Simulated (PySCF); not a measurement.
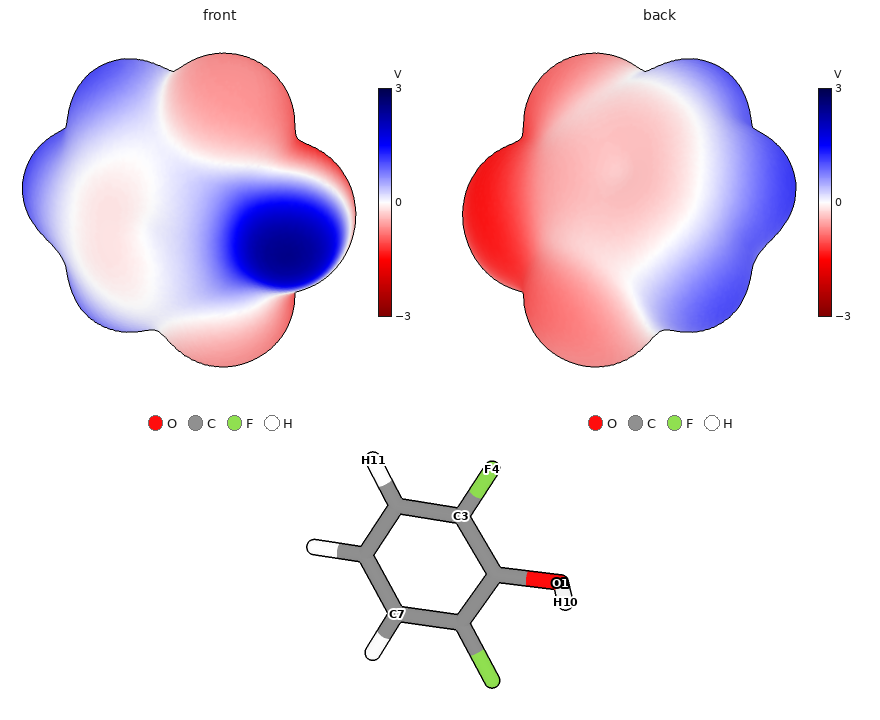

Figure 1: C₆H₄F₂O. The electrostatic potential painted on the density surface at 0.001 e/bohr³, seen from the front and from behind; the colour scale runs from red (negative) to blue (positive). The bare structure is drawn below in the same view.

Geometry: GFN2-xTB.

All numbers below come from PySCF 2.14.0, PBE0/pcSseg-1, SCF density, in a acetone solvent model, non-relativistic.

```yaml
atoms:
  - { symbol: O, position_ang: [0.7912, -2.2181, 0.8282] }
  - { symbol: C, position_ang: [0.3639, -1.0009, 0.3734] }
  - { symbol: C, position_ang: [0.0457, -0.7893, -0.9684] }
  - { symbol: F, position_ang: [0.2633, -1.7872, -1.8438] }
  - { symbol: C, position_ang: [-0.4695, 0.4090, -1.4266] }
  - { symbol: C, position_ang: [-0.6791, 1.4424, -0.5310] }
  - { symbol: C, position_ang: [-0.3692, 1.2787, 0.8074] }
  - { symbol: C, position_ang: [0.1447, 0.0704, 1.2400] }
  - { symbol: F, position_ang: [0.4596, -0.0810, 2.5389] }
  - { symbol: H, position_ang: [1.7515, -2.2891, 0.8115] }
  - { symbol: H, position_ang: [-0.6991, 0.5145, -2.4746] }
  - { symbol: H, position_ang: [-1.0833, 2.3797, -0.8778] }
  - { symbol: H, position_ang: [-0.5197, 2.0709, 1.5229] }
```

Which sites attract a positive test charge, and which a negative one?

Answer. A positive charge is drawn to the negative regions and a negative charge to the positive ones. The most negative region (about −1.4 V) lies over O1, the most positive (about +2.4 V) over H10. O1 is a likely acceptor of a hydrogen bond.

What dipole moment does the calculation give?

Answer. Its dipole moment is 2.77 D.

Time and hardware: the PBE0/pcSseg-1 NMR shielding run behind this (13 atoms in its input) took 31 s of wall time on one thread of Arm Neoverse V1, with a peak memory of 0.89 GiB. The host was shared with other jobs.
